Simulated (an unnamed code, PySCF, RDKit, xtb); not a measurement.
# CH7N3O: a search for the lowest isomer, part 2 of 3

Given the formula CH7N3O and nothing else, which arrangement of the atoms is the most stable in the gas at 298.15 K, and what are its properties?

xtb, the unnamed code and PySCF; isolated molecules. Earlier steps stand in the parts before.

**7. Harmonic analysis of the finalists**

The lowest few in one piece go on as finalists. Harmonic vibrations at B3LYP/6-31G* test each finalist and give the zero-point energy and the thermal terms. The first, c455a:

input.yaml

```yaml
basis:
  gaussian:
    orbitals: 6-31G_st_-spherical.json
crystal:
  periodic: [false, false, false]
  atoms:
    - {symbol: C, position_ang: [-1.181668, 0.550413, 0.189141]}
    - {symbol: N, position_ang: [-1.043438, 0.907181, 1.584862]}
    - {symbol: N, position_ang: [-2.617183, 0.638146, -0.103213]}
    - {symbol: N, position_ang: [-0.255447, 1.396107, -0.541937]}
    - {symbol: O, position_ang: [-0.785111, -0.769642, -0.163314]}
    - {symbol: H, position_ang: [-1.627375, 0.295892, 2.151405]}
    - {symbol: H, position_ang: [-0.072399, 0.766746, 1.852484]}
    - {symbol: H, position_ang: [-2.762324, 0.555402, -1.107729]}
    - {symbol: H, position_ang: [-2.971906, 1.544847, 0.194343]}
    - {symbol: H, position_ang: [-0.530374, 2.369580, -0.444518]}
    - {symbol: H, position_ang: [-0.260181, 1.141342, -1.526267]}
    - {symbol: H, position_ang: [-1.531428, -1.334842, 0.095314]}
hamiltonian:
  xc: {name: B3LYP}
scf:
  lower_state_search: "off"
phonons: {}
```

The basis set 6-31G* is read from a file made from the Basis Set Exchange's data (not shown).

Run with:

```sh
dft run input.yaml --threads 2 --pin off --max-ram 4350MiB --events-out events.jsonl --progress --plain --runs-dir runs
```

The program printed (excerpt; [...] marks lines left out):

```text
Warning: RAYON_NUM_THREADS=2 ignored (pool sized by the plan → 2); use --threads N
Functional definition: B3LYP
  name "B3LYP"
[...]
1022 factors; integrals over basis functions are off by at most 3.6e-4 eV
[...]
mean field -7667.54843494 eV, -281.7772077332 hartree, gradient 5.7e-6 eV, S^2 0.000000; 0 other end points of the search recorded, 0 dependent functions left out
[...]
Atom 11 at    -1.531428    -1.334842     0.095314 Å, force     0.000782     0.000194    -0.000386 eV/Å
Dipole moment:    -0.354833     0.108503    -0.129903 e Å
Vibrations: 273.15 317.21 350.51 373.24 451.01 490.74 513.94 540.63 558.58 823.07 832.90 875.39 939.56 989.96 1005.80 1146.63 1247.87 1275.38 1401.35 1431.13 1664.86 1671.79 1677.35 3482.15 3497.23 3503.45 3575.46 3591.47 3601.59 3733.37 cm⁻¹, zero-point energy 2.841518 eV
Checks for a lower state left out: stability, starts, cluster_reference, orbital_swaps, neighbouring_geometries, increment
```

It took 1.8 min on 2 threads of Arm Neoverse V1, shared host.

**8. Thermal terms of the finalists**

At 298.15 K and 1 atm, ideal gas, rigid rotor and harmonic oscillator:

| label | SMILES | spin | point group | lowest mode (cm⁻¹) | zero-point (kcal/mol) | G − E (kcal/mol) |
| --- | --- | --- | --- | --- | --- | --- |
| c455a | NC(N)(N)O | singlet | C1 | 273 | 65.5 | 47.4 |
| c952b | NN[C@H](N)O | singlet | C1 | 151 | 65.7 | 47.2 |
| c952a | NN[C@H](N)O | singlet | C1 | 157 | 65.9 | 47.6 |

Chiral structures get −RT ln 2 for their mirror image.

**9. The final energy**

Single points at CCSD(T)/def2-SVP + MP2/def2-TZVPP - MP2/def2-SVP on the refined geometries decide the order.

c455a, CCSD(T)/def2-SVP:

input.yaml

```yaml
basis:
  gaussian:
    orbitals: def2-SVP
crystal:
  periodic: [false, false, false]
  atoms:
    - symbol: C
      position_ang: [-1.181668, 0.550413, 0.189141]
    - symbol: N
      position_ang: [-1.043438, 0.907181, 1.584862]
    - symbol: "N"
      position_ang: [-2.617183, 0.638146, -0.103213]
    - symbol: "N"
      position_ang: [-0.255447, 1.396107, -0.541937]
    - symbol: O
      position_ang: [-0.785111, -0.769642, -0.163314]
    - symbol: H
      position_ang: [-1.627375, 0.295892, 2.151405]
    - symbol: H
      position_ang: [-0.072399, 0.766746, 1.852484]
    - symbol: H
      position_ang: [-2.762324, 0.555402, -1.107729]
    - symbol: H
      position_ang: [-2.971906, 1.544847, 0.194343]
    - symbol: H
      position_ang: [-0.530374, 2.369580, -0.444518]
    - symbol: H
      position_ang: [-0.260181, 1.141342, -1.526267]
    - symbol: H
      position_ang: [-1.531428, -1.334842, 0.095314]
correlation:
  method: ccsd_t
  frozen_orbitals: {O: 1, "N": 1, C: 1, H: 0}
```

Run with:

```sh
dft run input.yaml --threads 2 --pin off --max-ram 4350MiB --events-out events.jsonl --progress --plain --runs-dir runs
```

The program printed (excerpt; [...] marks lines left out):

```text
Warning: RAYON_NUM_THREADS=2 ignored (pool sized by the plan → 2); use --threads N
Functional definition: HF
  name "HF"
[...]
1072 factors; integrals over basis functions are off by at most 1.2e-3 eV
[...]
mean field -7617.68246427 eV, -279.9446671112 hartree, gradient 8.3e-7 eV, S^2 0.000000; 0 other end points of the search recorded, 0 dependent functions left out
5 core orbitals not correlated: weight in the atoms' cores, before any rotation towards them, 1.000 or more for the frozen orbitals, at most 0.000 for the correlated occupied ones
reference -7617.68246427 eV, -279.9446671112 hartree; 16, 16 occupied and 84, 84 virtual orbitals, 1072 factors
second order -22.93642965 eV of doubles, -0.00000000 eV of singles
cycle   1  -23.43227742 eV  change   -5.0e-1 eV  update   8.9e-2
[...]
cycle   9  -24.04607312 eV  change    6.7e-6 eV  update   1.1e-5
perturbative correction -0.65045649 eV, -0.0239038350 hartree
Total energy: -7642.37899387 eV, -280.8522478342 hartree
```

Run time: 12 s. Hardware: 2 threads of Arm Neoverse V1, shared host.

**10. c455a at MP2/def2-TZVPP**

input.yaml

```yaml
crystal:
  periodic: [false, false, false]
  atoms:
    - {symbol: C, position_ang: [-1.181668, 0.550413, 0.189141]}
    - {symbol: N, position_ang: [-1.043438, 0.907181, 1.584862]}
    - {symbol: "N", position_ang: [-2.617183, 0.638146, -0.103213]}
    - {symbol: N, position_ang: [-0.255447, 1.396107, -0.541937]}
    - {symbol: O, position_ang: [-0.785111, -0.769642, -0.163314]}
    - {symbol: H, position_ang: [-1.627375, 0.295892, 2.151405]}
    - {symbol: H, position_ang: [-0.072399, 0.766746, 1.852484]}
    - {symbol: H, position_ang: [-2.762324, 0.555402, -1.107729]}
    - {symbol: H, position_ang: [-2.971906, 1.544847, 0.194343]}
    - {symbol: H, position_ang: [-0.530374, 2.369580, -0.444518]}
    - {symbol: H, position_ang: [-0.260181, 1.141342, -1.526267]}
    - {symbol: H, position_ang: [-1.531428, -1.334842, 0.095314]}
basis:
  gaussian: {orbitals: def2-TZVPP}
correlation: {method: mp2, frozen_orbitals: {O: 1, "N": 1, C: 1, H: 0}}
```

Run with:

```sh
dft run input.yaml --threads 2 --pin off --max-ram 4350MiB --events-out events.jsonl --progress --plain --runs-dir runs
```

The program printed (excerpt; [...] marks lines left out):

```text
Warning: RAYON_NUM_THREADS=2 ignored (pool sized by the plan → 2); use --threads N
[... 2 set-up lines as earlier in the session ...]
[...]
1530 factors; integrals over basis functions are off by at most 1.1e-3 eV
[...]
mean field -7626.76107440 eV, -280.2782998797 hartree, gradient 2.4e-6 eV, S^2 0.000000; 0 other end points of the search recorded, 0 dependent functions left out
5 core orbitals not correlated: weight in the atoms' cores, before any rotation towards them, 1.000 or more for the frozen orbitals, at most 0.000 for the correlated occupied ones
reference -7626.76107440 eV, -280.2782998797 hartree; 16, 16 occupied and 232, 232 virtual orbitals, 1530 factors
second order -28.79357565 eV of doubles, -0.00000000 eV of singles
Total energy: -7655.55465005 eV, -281.3364442679 hartree
```

Run time: 6.3 s. Hardware: 2 threads of Arm Neoverse V1, shared host; peak memory 0.65 GiB.

**11. c952b at CCSD(T)/def2-SVP**

input.yaml

```yaml
crystal:
  periodic: [false, false, false]
  atoms:
    - {symbol: C, position_ang: [-0.202348, 0.493473, -0.055341]}
    - {symbol: N, position_ang: [1.137257, -0.207327, -1.951034]}
    - {symbol: N, position_ang: [1.004119, 0.682086, -0.833755]}
    - {symbol: N, position_ang: [-0.292477, 1.364783, 1.097031]}
    - {symbol: O, position_ang: [-0.258313, -0.855575, 0.394060]}
    - {symbol: H, position_ang: [0.635166, 0.213404, -2.730374]}
    - {symbol: H, position_ang: [0.686560, -1.098762, -1.733237]}
    - {symbol: H, position_ang: [1.809838, 0.511906, -0.231270]}
    - {symbol: H, position_ang: [-1.051912, 0.713069, -0.720830]}
    - {symbol: H, position_ang: [0.504139, 1.189939, 1.710589]}
    - {symbol: H, position_ang: [-0.239216, 2.337228, 0.797175]}
    - {symbol: H, position_ang: [-1.046001, -0.930208, 0.957688]}
basis:
  gaussian:
    orbitals: def2-SVP
total_charge: 0
correlation:
  method: ccsd_t
  frozen_orbitals: {O: 1, "N": 1, C: 1, H: 0}
```

Run with:

```sh
dft run input.yaml --threads 2 --pin off --max-ram 4350MiB --events-out events.jsonl --progress --plain --runs-dir runs
```

The program printed (excerpt; [...] marks lines left out):

```text
Warning: RAYON_NUM_THREADS=2 ignored (pool sized by the plan → 2); use --threads N
[... 2 set-up lines as earlier in the session ...]
[...]
1072 factors; integrals over basis functions are off by at most 1.3e-3 eV
[...]
mean field -7616.34995566 eV, -279.8956983232 hartree, gradient 1.1e-6 eV, S^2 0.000000; 0 other end points of the search recorded, 0 dependent functions left out
5 core orbitals not correlated: weight in the atoms' cores, before any rotation towards them, 1.000 or more for the frozen orbitals, at most 0.000 for the correlated occupied ones
reference -7616.34995566 eV, -279.8956983232 hartree; 16, 16 occupied and 84, 84 virtual orbitals, 1072 factors
second order -22.83821057 eV of doubles, -0.00000000 eV of singles
cycle   1  -23.39599126 eV  change   -5.6e-1 eV  update   9.0e-2
[...]
cycle   9  -24.03189822 eV  change    9.1e-7 eV  update   1.6e-5
perturbative correction -0.64682330 eV, -0.0237703178 hartree
Total energy: -7641.02867718 eV, -280.8026246112 hartree
```

Run time: 12 s. Hardware: 2 threads of Arm Neoverse V1, shared host.

**12. The ranking**

Energies in kcal/mol from c455a; G adds the thermal terms to the CCSD(T)/def2-SVP + MP2/def2-TZVPP - MP2/def2-SVP energy. The columns left of the relaxed level are at the tight-binding geometries.

| label | SMILES | spin | GFN2-xTB | HF/STO-3G | r2SCAN-D4/def2-SVP | B3LYP/6-31G* | HF/def2-SVP | MP2/def2-SVP | CCSD(T)/def2-SVP + MP2/def2-TZVPP - MP2/def2-SVP | G | share at equilibrium | T1 |
| --- | --- | --- | --- | --- | --- | --- | --- | --- | --- | --- | --- | --- |
| c455a | NC(N)(N)O | singlet | 0.0 | 0.0 | 0.0 | 0.0 | 0.0 | 0.0 | 0.0 | 0.0 | 100.0 % | 0.009 |
| c952b | NN[C@H](N)O | singlet | 25.2 | 19.9 | 38.7 | 25.7 | 30.7 | 33.0 | 30.5 | 30.3 | < 0.1 % | 0.009 |
| c952a | NN[C@H](N)O | singlet | 22.2 | 17.9 | 30.0 | 25.7 | 31.0 | 32.7 | 30.5 | 30.6 | < 0.1 % | 0.010 |

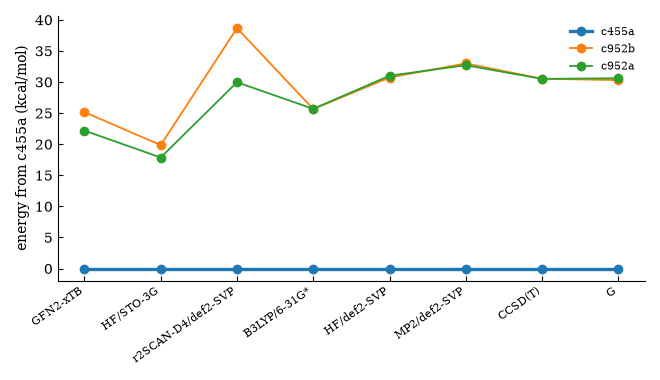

The finalists at each level, measured from c455a.

Lowest found: c455a, `NC(N)(N)O`, a singlet of point group C1. Bond lengths: C1–N2 1.447 Å, C1–N3 1.468 Å, C1–N4 1.452 Å, C1–O5 1.423 Å, N2–H6 1.018 Å, N2–H7 1.017 Å, N3–H8 1.018 Å, N3–H9 1.018 Å, N4–H10 1.016 Å, N4–H11 1.017 Å, O5–H12 0.971 Å. Some angles: N2–C1–N3 105.7°, N2–C1–N4 106.3°, N2–C1–O5 116.2°, N3–C1–N4 119.3°, N3–C1–O5 106.2°, N4–C1–O5 103.8°, C1–N2–H6 109.5°, C1–N2–H7 108.1°, C1–N3–H8 109.3°, C1–N3–H9 109.6°.

```xyz
12

C    -1.1817    0.5504    0.1891
N    -1.0434    0.9072    1.5849
N    -2.6172    0.6381   -0.1032
N    -0.2554    1.3961   -0.5419
O    -0.7851   -0.7696   -0.1633
H    -1.6274    0.2959    2.1514
H    -0.0724    0.7667    1.8525
H    -2.7623    0.5554   -1.1077
H    -2.9719    1.5448    0.1943
H    -0.5304    2.3696   -0.4445
H    -0.2602    1.1413   -1.5263
H    -1.5314   -1.3348    0.0953
```

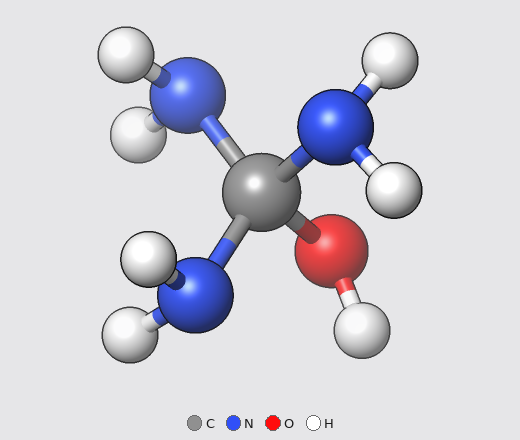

The lowest structure found, seen from a chosen angle (carbon grey, nitrogen blue, oxygen red, hydrogen white).

**13. Density, orbitals and dipole (PBE0/def2-TZVPD)**

input.yaml

```yaml
crystal:
  periodic: [false, false, false]
  atoms:
    - {symbol: C, position_ang: [-1.181668, 0.550413, 0.189141]}
    - {symbol: N, position_ang: [-1.043438, 0.907181, 1.584862]}
    - {symbol: "N", position_ang: [-2.617183, 0.638146, -0.103213]}
    - {symbol: "N", position_ang: [-0.255447, 1.396107, -0.541937]}
    - {symbol: O, position_ang: [-0.785111, -0.769642, -0.163314]}
    - {symbol: H, position_ang: [-1.627375, 0.295892, 2.151405]}
    - {symbol: H, position_ang: [-0.072399, 0.766746, 1.852484]}
    - {symbol: H, position_ang: [-2.762324, 0.555402, -1.107729]}
    - {symbol: H, position_ang: [-2.971906, 1.544847, 0.194343]}
    - {symbol: H, position_ang: [-0.530374, 2.369580, -0.444518]}
    - {symbol: H, position_ang: [-0.260181, 1.141342, -1.526267]}
    - {symbol: H, position_ang: [-1.531428, -1.334842, 0.095314]}
basis:
  gaussian:
    orbitals: def2-TZVPD
hamiltonian:
  xc: {name: PBE0}
output: {forces: true, orbitals: {seedname: orbitals}}
```

Run with:

```sh
dft run input.yaml --threads 2 --pin off --max-ram 4350MiB --events-out events.jsonl --progress --plain --runs-dir runs
```

The program printed (excerpt; [...] marks lines left out):

```text
Warning: RAYON_NUM_THREADS=2 ignored (pool sized by the plan → 2); use --threads N
Functional definition: PBE0
  name "PBE0"
[...]
1252 factors; their error is unknown
[...]
mean field -7663.09081270 eV, -281.6133931374 hartree, gradient 1.2e-5 eV, S^2 0.000000; 0 other end points of the search recorded, 0 dependent functions left out
[...]
reference -7663.09085007 eV, -281.6133945107 hartree; 21, 21 occupied and 230, 230 virtual orbitals, 1252 factors
[...]
Atom 7 at    -2.762324     0.555402    -1.107729 Å, force     0.014919     0.001281     0.223521 eV/Å
Atom 8 at    -2.971906     1.544847     0.194343 Å, force     0.079413    -0.205200    -0.043655 eV/Å
Atom 9 at    -0.530374     2.369580    -0.444518 Å, force     0.082599    -0.197457    -0.008421 eV/Å
Atom 10 at    -0.260181     1.141342    -1.526267 Å, force     0.026858     0.052325     0.201028 eV/Å
Atom 11 at    -1.531428    -1.334842     0.095314 Å, force     0.344840     0.196654    -0.136754 eV/Å
Dipole moment:    -0.336654     0.117870    -0.110528 e Å
```

It took 8.7 s on 2 threads of Arm Neoverse V1, shared host; peak memory 0.69 GiB.

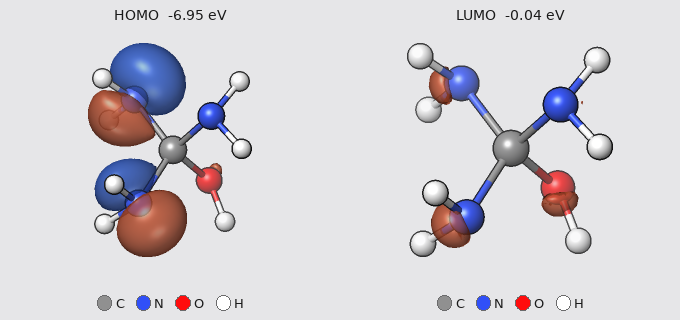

Frontier orbitals of this run, surfaces at ±0.2 Å^-3/2.

**14. Frequencies after a tight-binding relaxation (GFN2-xTB)**

start.xyz

```xyz
12
c455a
C     -1.181668     0.550413     0.189141
N     -1.043438     0.907181     1.584862
N     -2.617183     0.638146    -0.103213
N     -0.255447     1.396107    -0.541937
O     -0.785111    -0.769642    -0.163314
H     -1.627375     0.295892     2.151405
H     -0.072399     0.766746     1.852484
H     -2.762324     0.555402    -1.107729
H     -2.971906     1.544847     0.194343
H     -0.530374     2.369580    -0.444518
H     -0.260181     1.141342    -1.526267
H     -1.531428    -1.334842     0.095314
```

Run with:

```sh
xtb start.xyz --gfn 2 --ohess tight
```

The program printed (excerpt; [...] marks lines left out):

```text
[...]
         ::                     SUMMARY                     ::
         :::::::::::::::::::::::::::::::::::::::::::::::::::::
         :: total energy             -18.522153666139 Eh    ::
         :: gradient norm              0.000172280862 Eh/a0 ::
         :: HOMO-LUMO gap             10.752366358183 eV    ::
         ::.................................................::
         :: SCC energy               -18.692778095931 Eh    ::
         :: -> isotropic ES            0.065815882738 Eh    ::
         :: -> anisotropic ES         -0.002286376560 Eh    ::
         :: -> anisotropic XC          0.012271542926 Eh    ::
         :: -> dispersion             -0.005833138975 Eh    ::
         :: repulsion energy           0.170624429792 Eh    ::
         :: add. restraining           0.000000000000 Eh    ::
         :: total charge               0.000000000000 e     ::
         :::::::::::::::::::::::::::::::::::::::::::::::::::::
[...]
          | TOTAL ENERGY              -18.522153666139 Eh   |
          | TOTAL ENTHALPY            -18.415836649872 Eh   |
          | TOTAL FREE ENERGY         -18.452258150711 Eh   |
          | GRADIENT NORM               0.000172287752 Eh/α |
[...]
```

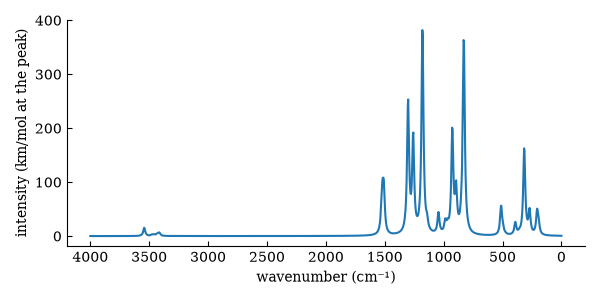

Harmonic infrared spectrum, unscaled, lines broadened by 10 cm⁻¹.

**15. Electronic excitations (TD-B3LYP/def2-SVPD)**

An in-house driver calls PySCF's response routines at TD-B3LYP/def2-SVPD; it has no typed input.

The program printed:

```text
coarse grid: 9704 points
cycle   1  E = -281.4463480360  dE =  5.639e-01  |g| = 8.453e-01  |ddm| = 6.598e+00
cycle   2  E = -281.2635824490  dE =  1.828e-01  |g| = 1.290e+00  |ddm| = 6.883e+00
cycle   3  E = -281.5878107383  dE = -3.242e-01  |g| = 1.172e-01  |ddm| = 3.809e+00
cycle   4  E = -281.5900102246  dE = -2.199e-03  |g| = 5.007e-02  |ddm| = 4.728e-01
cycle   5  E = -281.5905032433  dE = -4.930e-04  |g| = 6.318e-03  |ddm| = 1.448e-01
cycle   6  E = -281.5905103989  dE = -7.156e-06  |g| = 2.319e-03  |ddm| = 2.364e-02
final grid: 93000 points
cycle   7  E = -281.6290746378  dE = -3.888e-05  |g| = 7.580e-03  |ddm| = 1.275e-01
cycle   8  E = -281.6290610240  dE =  1.361e-05  |g| = 1.098e-02  |ddm| = 4.877e-02
cycle   9  E = -281.6290878715  dE = -2.685e-05  |g| = 8.560e-04  |ddm| = 2.718e-02
cycle  10  E = -281.6290880027  dE = -1.311e-07  |g| = 2.775e-04  |ddm| = 1.580e-03
cycle  11  E = -281.6290880171  dE = -1.443e-08  |g| = 4.125e-05  |ddm| = 6.056e-04
cycle  12  E = -281.6290880173  dE = -2.580e-10  |g| = 2.192e-05  |ddm| = 1.063e-04
converged SCF energy = -281.6290880173

Static polarisability (au): isotropic 47.222, principal 46.099 47.528 48.039

Singlet excitations
state   eV       nm        f      main configurations
  1   5.7763    214.6   0.01498   H->L 0.99
  2   6.2990    196.8   0.01718   H-1->L 0.98
  3   7.1054    174.5   0.00814   H->L+1 0.97
  4   7.3846    167.9   0.04248   H->L+3 0.61, H-2->L 0.26
  5   7.4428    166.6   0.00226   H->L+4 0.94
  6   7.5140    165.0   0.00504   H->L+2 0.44, H-1->L+1 0.38
  7   7.5250    164.8   0.00622   H->L+2 0.49, H-1->L+1 0.46
  8   7.6997    161.0   0.00098   H-1->L+2 0.40, H-2->L 0.19, H-3->L 0.19

Triplet excitations (Tamm-Dancoff, eV): 5.5802 6.1456 6.9016
```

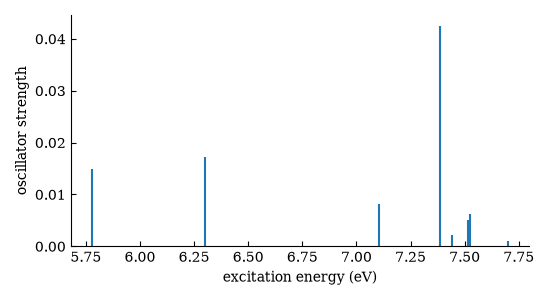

Vertical excitations as sticks.

The roots found:

| excited state | energy (eV) | strength |
| --- | --- | --- |
| 1 | 5.776 | 0.0150 |
| 2 | 6.299 | 0.0172 |
| 3 | 7.105 | 0.0081 |
| 4 | 7.385 | 0.0425 |
| 5 | 7.443 | 0.0023 |
| 6 | 7.514 | 0.0050 |
| 7 | 7.525 | 0.0062 |
| 8 | 7.700 | 0.0010 |

[end of part 2 of 3]
